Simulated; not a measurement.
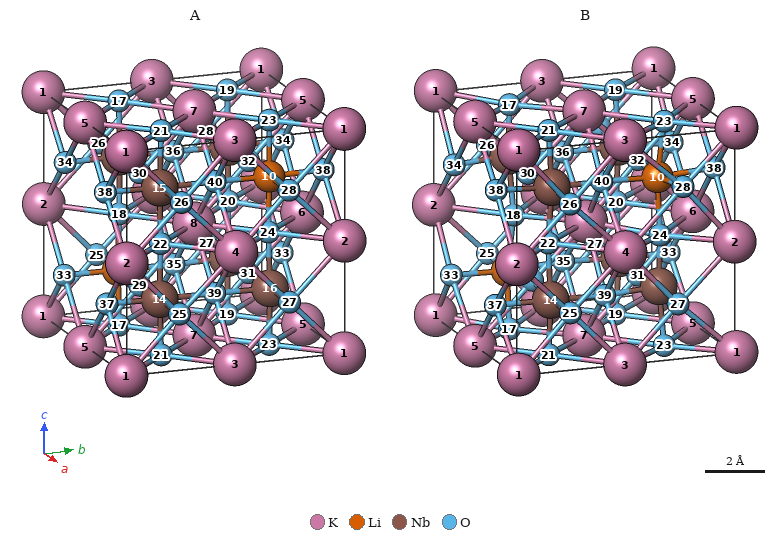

Two geometries of a defect cell of composition K$_{8}$Li$_{2}$Nb$_{6}$O$_{24}$, drawn at one scale. One is the start of a relaxation, the other its converged end. A ball-and-stick model of the cell of the calculation, seen slightly off an axis.

Method: DFT, PBEsol, PAW, plane waves. Settings: plane-wave cutoff 420 eV; k-point mesh 1 × 1 × 1; mesh shifted by (0.25, 0.25, 0.25); collinear spin; atoms relaxed in a fixed cell; force threshold 0.03 eV/Å; at most 80 steps.

Which of the two is the end point?

Structure B is the relaxed one. The atom that moves furthest is an O atom (0.20 Å roughly along [0 2 3]). Largest moves by element: O 0.20 Å, K 0.10 Å, Nb 0.09 Å, Li 0.06 Å. The cell doesn't change. Among the contacts that change: Nb–O 2.043 → 1.820 Å, K–O 2.776 → 2.985 Å, K–O 2.801 → 2.993 Å, Nb–O 1.997 → 1.820 Å. Among the angles between lasting bonds that change: Li–O–Nb 179.0° → 167.6°, Li–O–Nb 178.4° → 167.6°, O–Li–O 90.5° → 79.9°. The energy falls by 1.241 eV per cell of the calculation in 18 geometry steps. The largest force component goes from 1.9 to 0.022 eV/Å. The run took 2.6 min on 7 threads of Arm Neoverse-V2, peak memory 1.5 GiB.

Limits of the set-up: the periodic images lie only 8.0 Å apart, so the values are limited by the cell's size.
